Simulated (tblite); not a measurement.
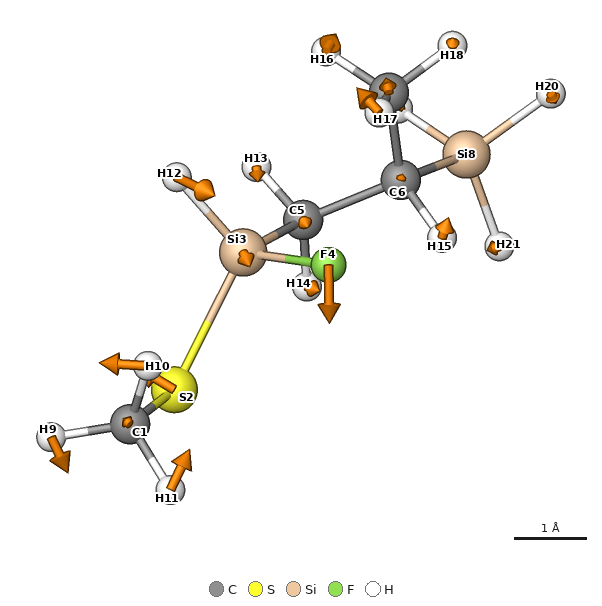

A relaxation of C4H13FSSi2. The starting structure is drawn; orange arrows show the displacements, at their true length. The two geometries are superimposed by the best rigid fit.

A ball-and-stick model, seen from a free direction.

Method: GFN2-xTB geometry optimisation, gas phase (tblite 0.8.0). 

Describe the change and its energy.

Answer. After 142 geometry steps the energy has fallen by 52.1 kJ/mol. The atom that moves furthest after the best rigid fit is an H atom (0.91 Å). By element the largest moves are H 0.91 Å, F 0.84 Å, S 0.61 Å, Si 0.28 Å, C 0.27 Å. Among the contacts that change: F–Si 1.683 → 1.620 Å, C–Si 1.865 → 1.913 Å, C–H 1.132 → 1.095 Å, C–C 1.502 → 1.533 Å. Bond angles that change, for instance: C–S–Si 108.2° → 98.9°, C–Si–H 111.0° → 119.8°, F–Si–H 108.6° → 102.0°. Groups turn about C–S by about 60°, C–Si by about 35°, C–C by about 20°.

Timing: the GFN2-xTB geometry optimisation behind this (21 atoms in its input) took 5.3 s of wall time on one thread of Intel Xeon at 2.5 GHz, with a peak memory of 0.18 GiB. The host was shared with other jobs, which can slow a run.
